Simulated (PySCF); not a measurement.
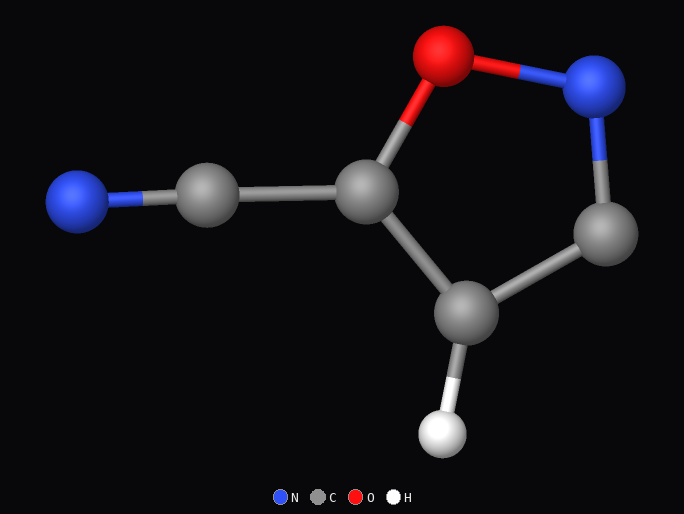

Charge 0, doublet. The geometry was computed by an optimisation with GFN2-xTB. No frequency run is at hand to confirm it as a minimum.

Draw it as a skeletal formula.

SMILES: N#Cc1c[c]no1

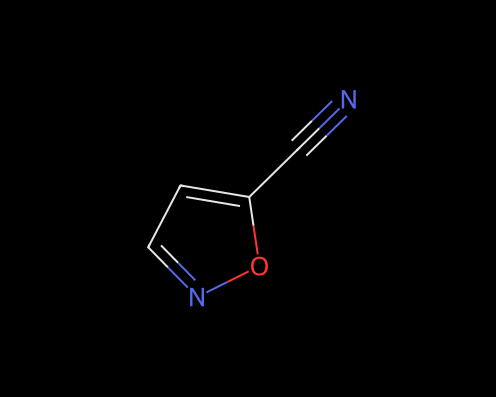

Run time: the calculation behind this (8 atoms in its input) took 37 s on one thread (processor not recorded).
